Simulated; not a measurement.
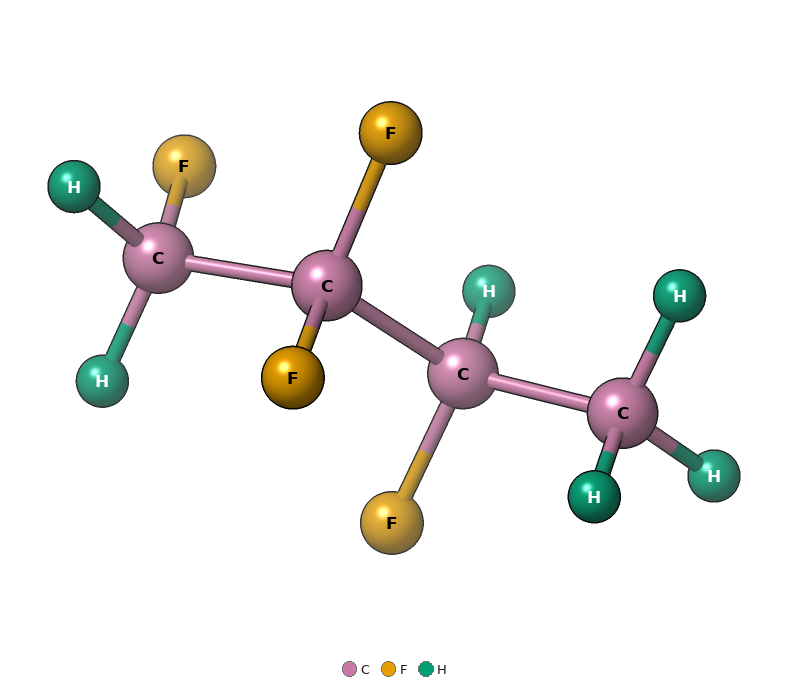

Orthographic view. Atoms fade into the background with distance from the viewer. The geometry was computed by an optimisation with PBE0-D4/def2-TZVP. No frequency run is at hand to confirm it as a minimum.

### Write the InChI string.

InChI=1S/C4H6F4/c1-3(6)4(7,8)2-5/h3H,2H2,1H3/t3-/m1/s1

The PBE0-D4/def2-TZVP relaxation behind this (14 atoms in its input) took 24 s (wall time) on one NVIDIA H100 GPU, with 2 threads of AMD EPYC 7R13. The host and GPU were shared with other jobs. The program was a development build.
